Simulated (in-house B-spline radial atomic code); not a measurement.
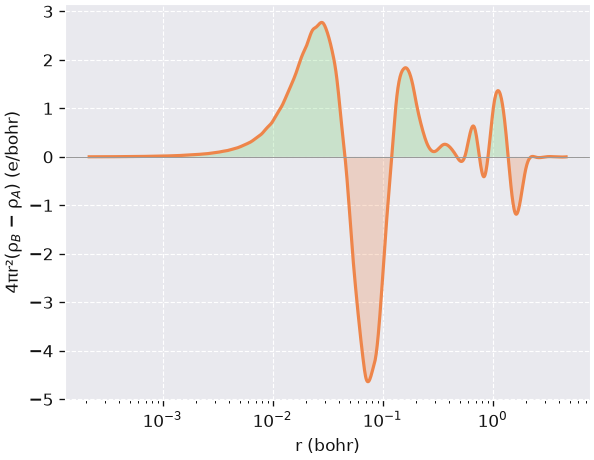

The neptunium ion Np⁶⁴⁺ was computed in two configurations: [Ar] 3d9 4s1 7f1 (open shells shared over both j by 2j + 1); [Ne] 3s2 3p5 3d10 4s1 8f1 (open shells shared over both j by 2j + 1). Level of theory: Dirac-Hartree-Fock, average of configuration, Fermi nucleus, basis-set limit. Computed with an in-house B-spline radial code.

The plot shows the radial density of run B less that of run A; on the logarithmic r axis, areas aren't charges.

### Which run is A and which is B? Where does the charge move?

A is [Ne] 3s2 3p5 3d10 4s1 8f1 (open shells shared over both j by 2j + 1); B is [Ar] 3d9 4s1 7f1 (open shells shared over both j by 2j + 1). B holds 0.75 electrons more than A where the difference is positive (most at r = 0.028 bohr) and 0.75 electrons fewer where it is negative (most at r = 0.073 bohr), with no net change. The energy of B less that of A is −1271 eV.

Time and hardware: two timed runs behind this took 0.58 s of wall time each, on one thread (processor not recorded).
